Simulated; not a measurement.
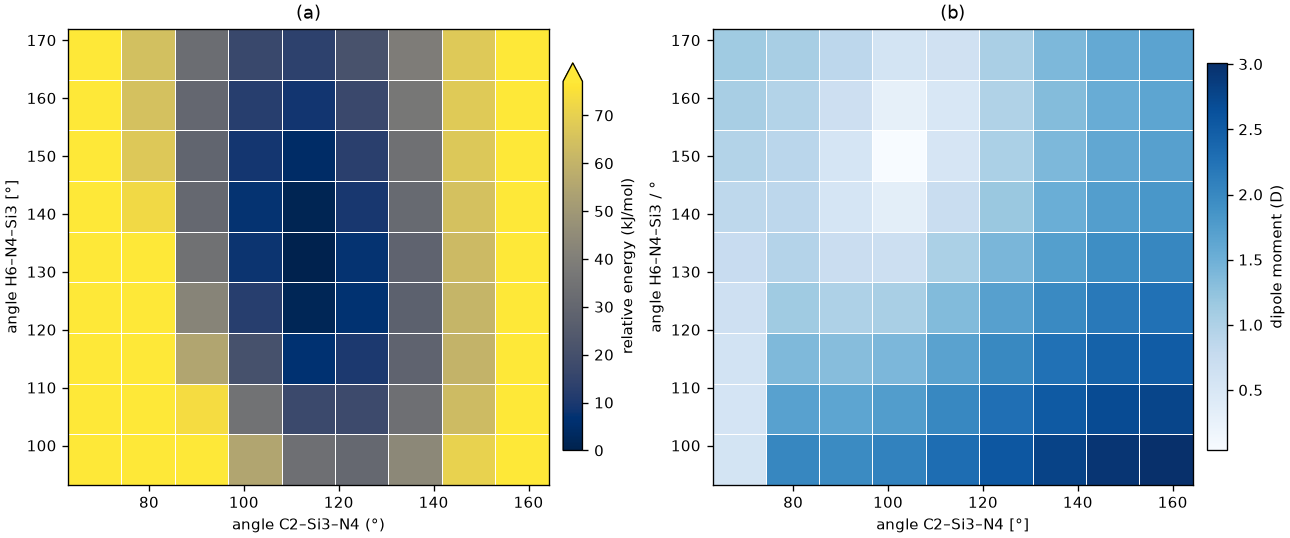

C₂H₂NSi, SMILES C#C[Si]=N, spin multiplicity 2. The first coordinate is: angle C2–Si3–N4; the second: angle H6–N4–Si3. Nothing is relaxed (all other coordinates rigid). Grid: 9 × 9 points. Points are written as (first, second). All energies are given in kJ/mol relative to the relaxed molecule at the same level. These are results of an electronic-structure code, UKS CAM-B3LYP-D4/def2-SVP, not measurements.

Panel (a) is the energy and panel (b) the computed dipole moment on the same grid.

Drawn: one coloured cell a grid point, one colour for all values above the top of the scale.

### How does the dipole moment vary over the map, and what is it at the lowest grid point?

Leaving out the highest fifth of the energies, it runs from 0.04 D at (102.3°, 150.1°) to 2.95 D at (147.3°, 97.6°). At the lowest grid point, (113.6°, 132.6°), it is 1.03 D.

```tsv
angle H6–N4–Si3 ↓, angle C2–Si3–N4 →	68.6	79.8	91.1	102.3	113.6	124.8	136.1	147.3	158.6
167.6	1.13	1.06	0.86	0.58	0.64	1.04	1.39	1.59	1.67
158.8	1.06	0.96	0.68	0.29	0.51	0.98	1.34	1.56	1.65
150.1	0.97	0.89	0.55	0.04	0.54	1.03	1.39	1.61	1.70
141.3	0.85	0.87	0.55	0.35	0.74	1.18	1.52	1.74	1.83
132.6	0.75	0.95	0.73	0.69	1.03	1.42	1.73	1.94	2.02
123.8	0.66	1.13	1.00	1.05	1.35	1.70	1.99	2.18	2.26
115.1	0.60	1.38	1.32	1.40	1.68	1.99	2.26	2.44	2.51
106.3	0.56	1.69	1.65	1.75	2.01	2.29	2.53	2.70	2.77
97.6	0.57	2.02	1.97	2.07	2.31	2.57	2.79	2.95	3.01
```

Run time: the run behind this (6 atoms in its input) took 9.8 min (wall time) on one thread of Intel Xeon Platinum 8259CL (Skylake/Cascade Lake). Command: `dft run input.yaml --threads 1 --pin off --max-ram 2560MiB --backend cpu --events-out ev --progress --plain --runs-dir out`. The host was shared, and the program was a development build.
